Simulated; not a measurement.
**Run report: Mo, single-point calculation**

System: Mo (slab, 5 atoms in the cell).
Method: DFT, PBE, all-electron LAPW, Dirac equation with spin-orbit coupling.

The run did not end well. It belongs to a series of runs on one base structure; here: spin-orbit coupling on, LAPW.

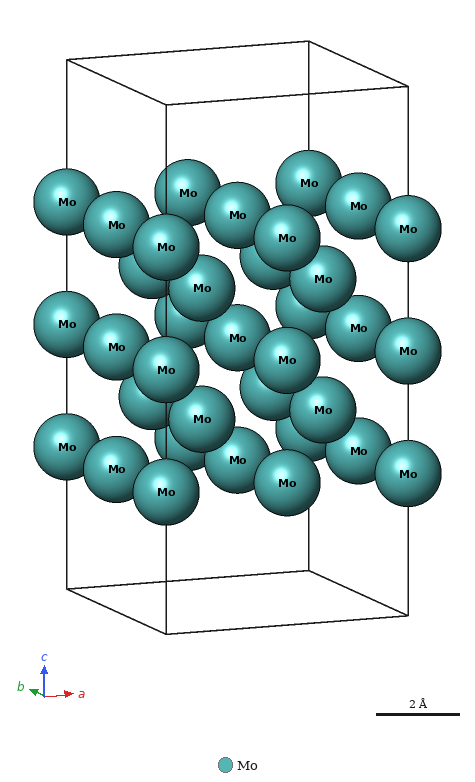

*The input geometry (spheres-only view of the 2 × 2 repeat of the cell, with the vacuum cut short, seen slightly off an axis).*

**Outcome**

| quantity | value |
| --- | --- |
| outcome | stopped at the time limit |
| hardware | 2 threads of Arm Neoverse V2, 24 GiB of memory available, shared host |
| wall time | 15 min (CPU time 30 min) |
| peak memory | 2.7 GiB |

**Diagnosis**

The run was cut off by its time limit, so the output is incomplete.

**Input file**
```yaml
crystal:
  lattice:
    - [3.1607300697, 0.0, 0.0]
    - [0.0, 3.1607300697, 0.0]
    - [0.0, 0.0, 22.3215]
  atoms:
    - { symbol: Mo, position: [0.0, 0.0, 0.3650728191] }
    - { symbol: Mo, position: [0.5, 0.5, 0.4278110778] }
    - { symbol: Mo, position: [0.0, 0.0, 0.4999999892] }
    - { symbol: Mo, position: [0.5, 0.5, 0.5721889404] }
    - { symbol: Mo, position: [0.0, 0.0, 0.6349271735] }
kpoints:
  mp_grid: { grid: [12, 12, 1] }
scf:
  occupations: { method: fermi_dirac, width: 0.08 }
hamiltonian:
  xc: pbe
  pseudopotentials: { kind: all_electron, lapw: { basis_error: 0.001 } }
output:
  forces: true
  stress: true
  eigenvalues: true
efield:
  axis: 3
  amplitude: 0
  dipole_correction: true
magnetization:
  noncollinear: true
  spin_orbit: true
```

Command:
```bash
dft run input.yaml --threads 2 --pin off --max-ram 4096MiB --backend cpu --events-out ev --progress --plain --runs-dir out
```

**What the program printed**
```
LAPW: plane waves up to 8.418 Å⁻¹, error target 1.0e-3 eV per atom; Dirac's equation on spinors; Mo in spheres of 1.319 Å, 30 of its electrons in bands (how accurate: hamiltonian.pseudopotentials.lapw.basis_error, Limitations)
Engine: dft, aarch64-unknown-linux-gnu
Pseudopotentials: kind: all_electron
Pseudopotential: Mo, LAPW, valence charge 30, lapw/all_electron/dirac/gaussian/Mo, Dirac's equation, gaussian nucleus
Functional definition: PBE
  parameter kappa = 0.804
  parameter beta = 0.06672455060314922
  exchange = pbe_x(kappa = kappa, mu = beta*pi^2/3)
  correlation = pbe_c(beta = beta)
non-collinear run that drives no moment, with spin-orbit: no starting moment large enough to seed its density (crystal.atoms[].spin), no starting occupations that ask for one, no magnetisation constraint and no magnetic field, so the semilocal B_xc is pinned to zero
Crystal: 5 atoms, lattice volume = 222.997 Å³
Basis set: ecut = 269.9765523323354 eV, 2235 PW (Γ), exchange–correlation at level 2
Bands: 180, of which v1, the nominal top of the filled ones, is band 150 counted from 1 (149 counted from 0)
Symmetry: 8 space group operations + 8 with time reversal
k-points: 28 of 144
Non-local potential: Mo, projectors of the file, none
Initial density: superposition of atomic densities (neutral atoms: chi_scale 0, normalization atom)
Initial wavefunctions: plane waves of lowest kinetic energy (no species holds an atomic orbital)
Functional: x = pbe(κ = 0.804, μ = 0.2195149727645171), c = pbe(β = 0.06672455060314922)
iter 1 solved again at ethr=1.84e-2 eV; its pass at ethr=1.00e-1 eV (dr2=2.76e1 eV) is discarded
SCF iter   1: F=—  HF=-550969.484797 eV  |F-HF|=—  |Δ(HF+E_count)|=         —  Δρ=4.47e-2  dr2=2.77e1  dr2_m=0.00e0 (ungated)  ethr=1.84e-2  |M|=0.00e0 ∫|m|=0.00e0 μB  β_m=1.00  p=0.000 e·Å  D=4.00e-13 V/Å  ΔV_dip=-0.00 eV  dr2_dipole=2.39e-11  V_vac-E_F(+/−)=6.16/6.16 eV  ⟨swp⟩=2.0  Hψ=29382  notcnv=0
efield: sawtooth ramp at fractional position 0.9500 (placed from the atoms, in the widest stretch of the axis that holds none; the zero of the levels goes with the place), width 0.1000; the density the first Hamiltonian is built on has a dipole p = 0.000 e·Å; the dipole correction subtracts the counter field D = 1.49e-12 V/Å, which shifts the + side's vacuum level by -0.00 eV against the − side's; the planar-averaged density in the ramp window peaks in size at 3.0e-6 e/Å³
preconditioner: auto → LDOS  [metal: Δε(μ)=0.020 eV  Ē_g=5.689 eV  σ=0.080 eV  W_gap=0.06  n_scr=62 (ndim 8)  ℏωp=13.6 eV  f_vac=0.593  D(μ)=6.61/eV (n_scr^D=52)  β→1.0]
spin=Noncollinear: LDOS preconditioning applied to the charge; magnetization (m_x, m_y, m_z) channels mix plain (no charge-response kernel on spin).
SCF iter   2: F=—  HF=-550965.474844 eV  |F-HF|=—  |Δ(HF+E_count)|=    4.01e0  Δρ=2.29e-2  dr2=5.07e0  dr2_m=0.00e0 (ungated)  ethr=1.84e-2  |M|=0.00e0 ∫|m|=0.00e0 μB  β_m=0.85  p=-0.000 e·Å  D=-3.94e-7 V/Å  ΔV_dip=0.00 eV  dr2_dipole=2.87e-10  V_vac-E_F(+/−)=3.36/3.36 eV  ⟨swp⟩=3.0  Hψ=14532  notcnv=0
SCF iter   3: F=—  HF=-550964.947768 eV  |F-HF|=—  |Δ(HF+E_count)|=   5.27e-1  Δρ=7.41e-3  dr2=5.20e-1  dr2_m=0.00e0 (ungated)  ethr=3.38e-3  |M|=0.00e0 ∫|m|=0.00e0 μB  β_m=0.79  p=-0.000 e·Å  D=-9.09e-6 V/Å  ΔV_dip=0.00 eV  dr2_dipole=1.86e-9  V_vac-E_F(+/−)=4.31/4.31 eV  ⟨swp⟩=3.0  Hψ=16820  notcnv=0
iter 4 solved again at ethr=8.12e-6 eV; its pass at ethr=3.47e-4 eV (dr2=1.22e-2 eV) is discarded
SCF iter   4: F=—  HF=-550964.856856 eV  |F-HF|=—  |Δ(HF+E_count)|=         —  Δρ=2.15e-3  dr2=1.21e-2  dr2_m=0.00e0 (ungated)  ethr=8.12e-6  |M|=0.00e0 ∫|m|=0.00e0 μB  β_m=0.81  p=-0.000 e·Å  D=-3.56e-6 V/Å  ΔV_dip=0.00 eV  dr2_dipole=1.34e-11  V_vac-E_F(+/−)=4.01/4.01 eV  ⟨swp⟩=2.0  Hψ=26300  notcnv=0
the basis was enlarged: its passes take 10.6 MiB over the memory plan, 2 of 2 planned eigensolver slots
SCF iter   5: F=—  HF=-550964.855680 eV  |F-HF|=—  |Δ(HF+E_count)|=   1.18e-3  Δρ=7.23e-4  dr2=5.07e-3  dr2_m=0.00e0 (ungated)  ethr=8.09e-6  |M|=0.00e0 ∫|m|=0.00e0 μB  β_m=0.77  p=-0.000 e·Å  D=-1.74e-6 V/Å  ΔV_dip=0.00 eV  dr2_dipole=1.10e-10  V_vac-E_F(+/−)=3.95/3.95 eV  ⟨swp⟩=2.8  Hψ=15192  notcnv=0
SCF iter   6: F=—  HF=-550964.855587 eV  |F-HF|=—  |Δ(HF+E_count)|=   9.24e-5  Δρ=2.44e-4  dr2=1.97e-4  dr2_m=0.00e0 (ungated)  ethr=3.38e-6  |M|=0.00e0 ∫|m|=0.00e0 μB  β_m=0.68  p=-0.000 e·Å  D=-8.03e-7 V/Å  ΔV_dip=0.00 eV  dr2_dipole=4.54e-15  V_vac-E_F(+/−)=3.94/3.94 eV  ⟨swp⟩=2.0  Hψ=15112  notcnv=0
SCF iter   7: F=—  HF=-550964.855585 eV  |F-HF|=—  |Δ(HF+E_count)|=   2.33e-6  Δρ=9.14e-5  dr2=3.26e-5  dr2_m=0.00e0 (ungated)  ethr=1.31e-7  |M|=0.00e0 ∫|m|=0.00e0 μB  β_m=0.73  p=-0.000 e·Å  D=-4.22e-7 V/Å  ΔV_dip=0.00 eV  dr2_dipole=1.28e-12  V_vac-E_F(+/−)=3.93/3.93 eV  ⟨swp⟩=2.1  Hψ=15118  notcnv=0
SCF iter   8: F=—  HF=-550964.855591 eV  |F-HF|=—  |Δ(HF+E_count)|=   6.21e-6  Δρ=3.22e-5  dr2=1.35e-5  dr2_m=0.00e0 (ungated)  ethr=2.17e-8  |M|=0.00e0 ∫|m|=0.00e0 μB  β_m=0.82  p=-0.000 e·Å  D=-1.97e-7 V/Å  ΔV_dip=0.00 eV  dr2_dipole=8.07e-14  V_vac-E_F(+/−)=3.93/3.93 eV  ⟨swp⟩=3.0  Hψ=15438  notcnv=0
SCF iter   9: F=—  HF=-550964.855592 eV  |F-HF|=—  |Δ(HF+E_count)|=   5.10e-7  Δρ=7.91e-6  dr2=4.78e-7  dr2_m=0.00e0 (ungated)  ethr=9.02e-9  |M|=0.00e0 ∫|m|=0.00e0 μB  β_m=0.86  p=-0.000 e·Å  D=-3.88e-8 V/Å  ΔV_dip=0.00 eV  dr2_dipole=5.37e-14  V_vac-E_F(+/−)=3.92/3.92 eV  ⟨swp⟩=3.0  Hψ=15844  notcnv=0
```

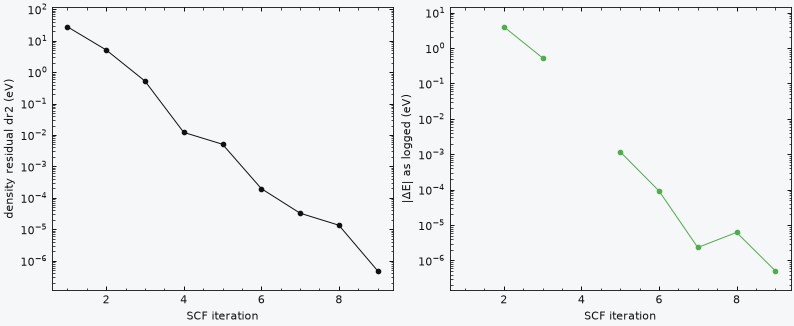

*Convergence of the self-consistent field: density residual dr2 and size of the energy change against the SCF iteration.*

The run ended after 9 iterations.
